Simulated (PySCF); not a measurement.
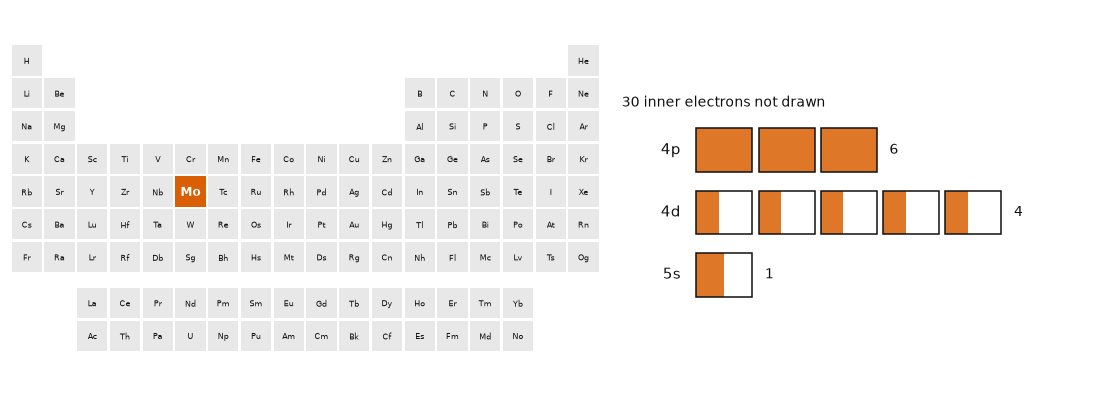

Figure 1. Left, the place of molybdenum in the periodic table; right, the outer shells of the nominal configuration: a box for each of the 2l + 1 orbitals, shaded by the share of the shell that is filled, with the electron count at the right.

Atomic calculation for Mo⁺

Mo⁺, configuration 1s2 2s2 2p6 3s2 3p6 3d10 4s2 4p6 4d4 5s1, multiplicity 6. Computed at this level: unrestricted CAM-B3LYP, def2-TZVPPD with ECP28, scalar-relativistic core potential (PySCF).

**Input**
```python
from pyscf import gto, scf, dft, mp, cc
mol = gto.M(atom="Mo 0 0 0", charge=1, spin=5, symmetry="D2h",
            basis="def2-TZVPPD",
            ecp="def2-TZVPPD")
mf = dft.UKS(mol, xc="CAMB3LYP")
mf.irrep_nelec = {'Ag': (3, 1), 'B1g': (1, 0), 'B2g': (1, 0), 'B3g': (1, 0), 'B1u': (1, 1), 'B2u': (1, 1), 'B3u': (1, 1)}
mf.kernel()
```

The script is an equivalent of what the driver set up; the driver started from orbitals of its own, so the log can be shorter than this script's would be, and it computed the properties (radii, ⟨L²⟩, response) afterwards. It held the occupations shell by shell, which the script's counts by irreducible representation don't always enforce.

**Output (extracts)**
```
damping factor = 0
level_shift factor = 0
DIIS = <class 'pyscf.scf.diis.CDIIS'>
diis_start_cycle = 1
diis_space = 10
diis_damp = 0
SCF conv_tol = 1e-09
SCF conv_tol_grad = None
number electrons alpha = 9  beta = 4
XC functionals = CAMB3LYP
    T. Yanai, D. P. Tew, and N. C. Handy.,  Chem. Phys. Lett. 393, 51 (2004)
cycle= 1 E= -67.7371331950486  delta_E= -0.00459  |g|= 0.0136  |ddm|= 0.248
cycle= 2 E= -67.7372530574277  delta_E= -0.00012  |g|= 0.00247  |ddm|= 0.0521
cycle= 3 E= -67.7372588115003  delta_E= -5.75e-06  |g|= 0.000667  |ddm|= 0.0165
cycle= 4 E= -67.7372592080532  delta_E= -3.97e-07  |g|= 0.000201  |ddm|= 0.00359
cycle= 5 E= -67.7372592368331  delta_E= -2.88e-08  |g|= 2.25e-05  |ddm|= 0.00116
cycle= 6 E= -67.7372592377643  delta_E= -9.31e-10  |g|= 1.12e-06  |ddm|= 0.00029
converged SCF energy = -67.7372592377643  <S^2> = 8.7505777  2S+1 = 6.0001926
```

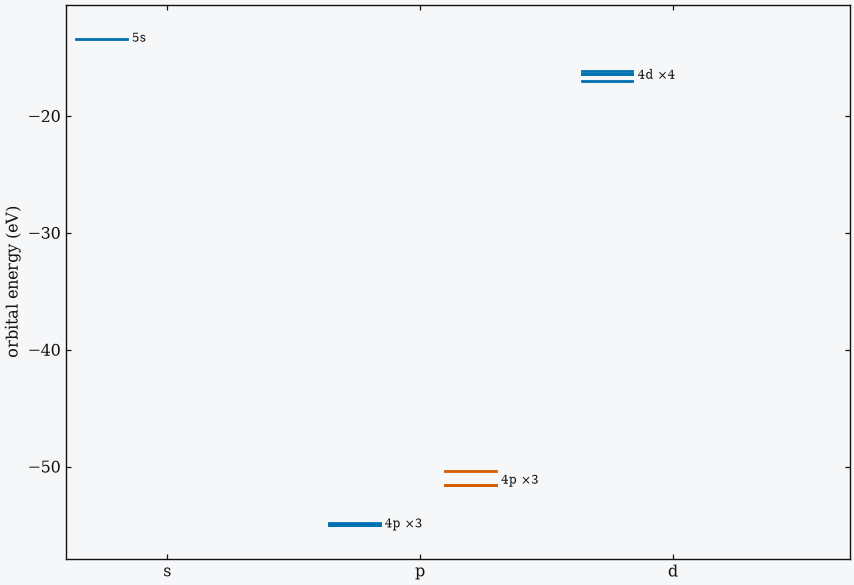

Figure 2. Orbital energies of the mean field, from the top down to −55.0 eV, by angular momentum, α spin at the left of each column and β at the right; ×n counts the orbitals under one label. The highest filled orbital is 5s α at −13.4 eV, the lowest empty one d α at −10.2 eV.

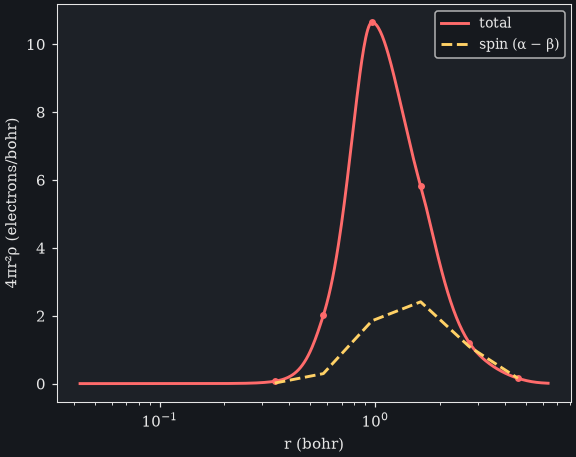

Figure 3. Spherically averaged radial density 4πr²ρ of the mean field (valence electrons alone, under a core potential) and its spin part; markers are the stored points, which are sparse, and the line is a monotone interpolation between them. The largest stored value is 10.6 electrons/bohr at r = 0.97 bohr. Root-mean-square radii of the shells: 4s 1.18, 4p 1.32, 4d 1.95, 5s 3.30 bohr.

**Key numbers**

| quantity | value |
| --- | --- |
| outcome | converged |
| total energy (valence electrons, under a core potential) | −67.737259 hartree |
| ⟨S²⟩ | 8.751 |
| ⟨L²⟩ | 6.01 |
| SCF iterations | 6 |
| hardware | 1 CPU thread, shared host |
| CPU time | 1.5 s (integrals apart) |

**Remarks**

This is not the ground configuration of the species.
